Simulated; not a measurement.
A series of calculations on C2H4BFS

**1. Relaxation**

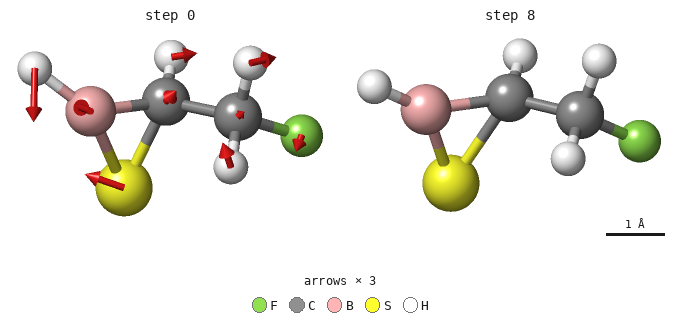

The structure of C$_{2}$H$_{4}$BFS before (left) and after (right) a relaxation, at one scale. The red arrows give the displacements, 3 times their true length.

A ball-and-stick model, seen from a free direction.

The run was meant to prepare an end point of a later path (torsion) calculation, from a guessed geometry; whether the relaxed structure still is that end point isn't judged here.

These are results of an electronic-structure code, RKS r2SCANh-D4/def2-SVP, not measurements. Settings: no spin polarisation; force threshold 0.015 eV/Å; at most 40 steps.

Question: Describe what moved and what it gained.

Answer: Over 8 geometry steps the energy falls by 136.3 kJ/mol. The largest force component goes from 3.3 to 0.015 eV/Å. The largest move after the best rigid fit is that of an H atom, 0.33 Å. Largest moves by element: H 0.33 Å, B 0.26 Å, S 0.24 Å, C 0.12 Å, F 0.11 Å. Some distances before and after: B–S 1.987 → 1.742 Å, C–S 1.741 → 1.887 Å, B–H 1.258 → 1.192 Å, C–C 1.545 → 1.496 Å. Bond angles that change, for instance: B–C–S 73.9° → 60.1°, C–C–B 110.6° → 124.1°, C–B–S 57.4° → 69.9°. Among other motions, torsion angles change about B–S by about 55°.

**2. Relaxation**

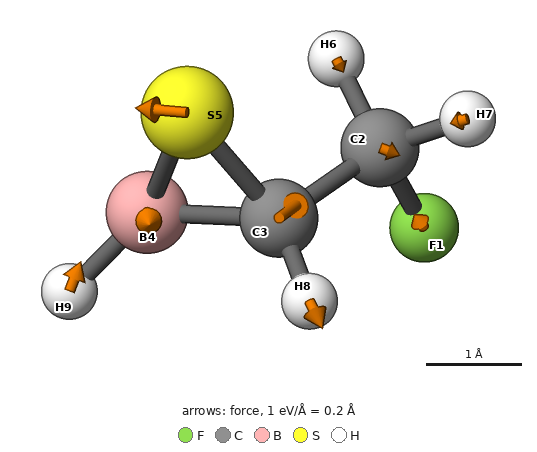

Starting geometry of C₂H₄BFS with the computed forces as orange arrows. A ball-and-stick model, seen from a free direction.

The run was meant to prepare an end point of a later path (torsion) calculation, from a guessed geometry; whether the relaxed structure still is that end point isn't judged here.

Theory: RKS r2SCANh-D4/def2-SVP. Settings: no spin polarisation; force threshold 0.015 eV/Å; at most 40 steps.

**What follows when this structure is relaxed?**

It isn't relaxed: the largest force vector, on C3, is 3.93 eV/Å. The final displacements follow the starting forces only in part (cosine between the two patterns 0.69). The atom that moves furthest after the best rigid fit is H9 (0.27 Å). Largest moves by element: H 0.27 Å, B 0.26 Å, S 0.24 Å, C 0.11 Å, F 0.08 Å. Some distances before and after: B4–S5 1.987 → 1.749 Å, C3–S5 1.741 → 1.879 Å, B4–H9 1.258 → 1.191 Å, C3–H8 1.052 → 1.097 Å. Bond angles that change, for instance: B4–C3–S5 73.9° → 60.6°, C2–C3–B4 110.6° → 123.0°, C3–B4–H9 136.2° → 148.4°. Among other motions, torsion angles change about B4–S5 by about 55°. The energy falls by 1.292 eV in 5 accepted moves (6 points after the start). The largest force component goes from 3.3 to 0.012 eV/Å. The line search rejected the trial step at point 3 of the run, counted from 0. Cost: 28 s on 2 threads of Arm Neoverse V1 (shared host), peak memory 0.21 GiB.

**3. Path**

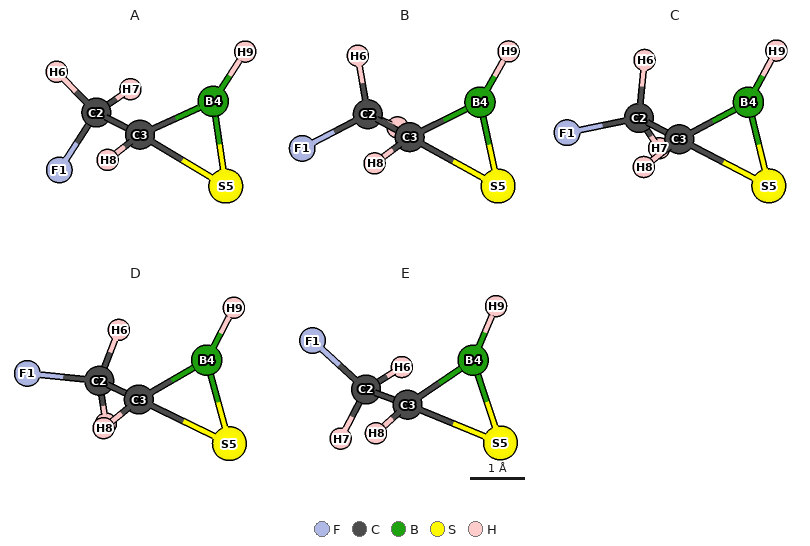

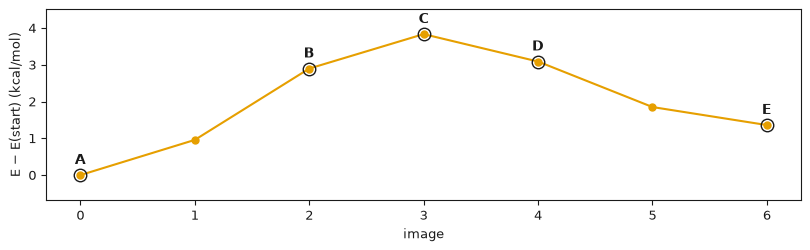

NEB run on C₂H₄BFS. Images are numbered from 0 (start) to 6 (end). Frames A to E are images 0, 2, 3, 4, 6. The picture is a ball-and-stick view, seen at a tilt.

All numbers below come from an electronic-structure code, RKS r2SCANh-D4/def2-SVP. Set-up: 5 movable images; climbing image; force threshold 0.05 eV/Å; iteration limit 60; starting path through a guess of the saddle point.

Q: Describe the mechanism and the energy profile.

A: The motion is a rotation about the C2–C3 bond by about 125°. No bond forms or breaks between the ends. Among the angles between lasting bonds that change up to the highest image: C3–C2–H6 108.7° → 111.5°, F1–C2–C3 111.4° → 109.3°. Forward barrier 3.83 kcal/mol, backward barrier 2.47 kcal/mol, with image 3 at the top; the reaction energy is +1.36 kcal/mol. The band converged in 6 iterations. The largest component of the band force went from 4.6 to 0.024 eV/Å. The climbing image converged on the top of the path. Its vibrational analysis gives one imaginary mode (116i cm⁻¹), as a transition state must have.
